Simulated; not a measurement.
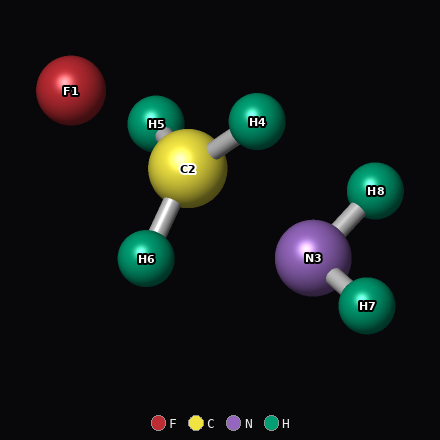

The system is the reacting system CH5FN (fragments CH₃F + H₂N where the first distance is long, F + CH₅N where the second is long), charge −1; the picture shows the reference structure. First axis: distance C2–N3 (bond that forms). Second axis: distance F1–C2 (bond that breaks). Relaxed at each point: all other coordinates. The scan uses a 13 × 13 grid. Points are written as (first, second). All energies are given in kJ/mol relative to the lowest grid point. Energies and slopes of some neighbouring points disagree (a jump in structure or state, or too coarse a mesh). The reference is spin-restricted, so regions where a bond is pulled apart into radicals lie too high. The calculation used RKS PBE0-D4/def2-SVPD.

Its coordinates:

```xyz
8

F    -1.2421   -1.2379    1.4475
C    -0.3552   -0.3471    0.2994
N     0.5974    0.6152   -1.0275
H     0.1931    0.1112    1.1190
H    -1.2804    0.0956   -0.0595
H    -0.0086   -1.2775   -0.1424
H     1.5917    0.4333   -0.8535
H     0.5040    1.6070   -0.7831
```

Range: distance C2–N3 (bond that forms) from 1.323 to 3.123 Å; distance F1–C2 (bond that breaks) from 1.224 to 2.424 Å.

Question: What will the energy surface look like?

Answer: The lowest grid point is at (1.515 Å, 2.424 Å). It lies in a valley that leaves the map towards separated partners. Some other grid points that lie below all their computed neighbours, which need not make them true minima: (2.756 Å, 1.436 Å) (152 kJ/mol higher). The highest grid point, (1.641 Å, 1.224 Å), lies 538 kJ/mol above the lowest.

| second ↓, first → | 1.323 | 1.404 | 1.515 | 1.641 | 1.779 | 1.926 | 2.080 | 2.241 | 2.407 | 2.579 | 2.756 | 2.937 | 3.123 |
| --- | --- | --- | --- | --- | --- | --- | --- | --- | --- | --- | --- | --- | --- |
| 2.424 | 43 | 8 | 0 | 21 | 60 | 106 | 152 | 195 | 233 | 266 | 294 | 319 | 340 |
| 2.300 | 58 | 22 | 11 | 30 | 65 | 108 | 150 | 190 | 224 | 254 | 281 | 303 | 323 |
| 2.179 | 81 | 42 | 29 | 43 | 75 | 112 | 150 | 185 | 216 | 242 | 266 | 287 | 305 |
| 2.062 | 114 | 72 | 54 | 63 | 89 | 120 | 152 | 181 | 207 | 230 | 250 | 268 | 285 |
| 1.947 | 159 | 112 | 88 | 91 | 108 | 132 | 156 | 178 | 198 | 216 | 233 | 248 | 262 |
| 1.836 | 214 | 162 | 131 | 125 | 133 | 147 | 162 | 176 | 189 | 201 | 214 | 226 | 238 |
| 1.729 | 279 | 222 | 182 | 166 | 163 | 165 | 169 | 174 | 179 | 186 | 194 | 203 | 213 |
| 1.626 | 351 | 288 | 239 | 212 | 197 | 187 | 179 | 173 | 171 | 171 | 175 | 181 | 187 |
| 1.528 | 427 | 359 | 302 | 264 | 236 | 213 | 192 | 175 | 164 | 159 | 159 | 162 | 166 |
| 1.436 | 137 | 151 | 370 | 322 | 283 | 246 | 212 | 184 | 165 | 155 | 152 | 152 | 155 |
| 1.352 | 161 | 161 | 445 | 389 | 339 | 290 | 243 | 205 | 180 | 166 | 160 | 159 | 160 |
| 1.278 | 201 | 190 | 202 | 465 | 407 | 348 | 290 | 244 | 213 | 196 | 188 | 186 | 186 |
| 1.224 | 247 | 229 | 238 | 538 | 474 | 408 | 343 | 291 | 258 | 238 | 229 | 225 | 225 |

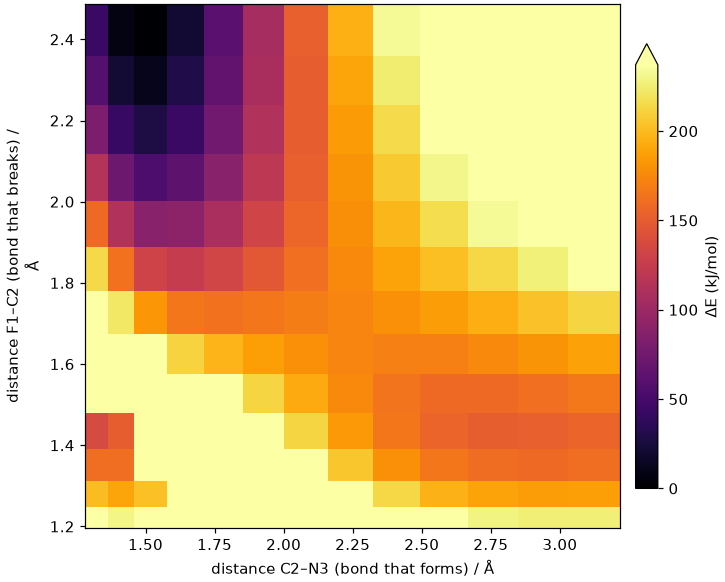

The picture shows one coloured cell a grid point, one colour for all values above the top of the scale.

Each point was launched as `dft run input.yaml --threads 1 --pin off --max-ram 2560MiB --backend cpu --events-out ev --progress --plain --runs-dir out`. Time for the 169 points that were run: 11 min on 1 thread of AMD EPYC 9R45 96-Core Processor (Zen 5), with other jobs on the host.
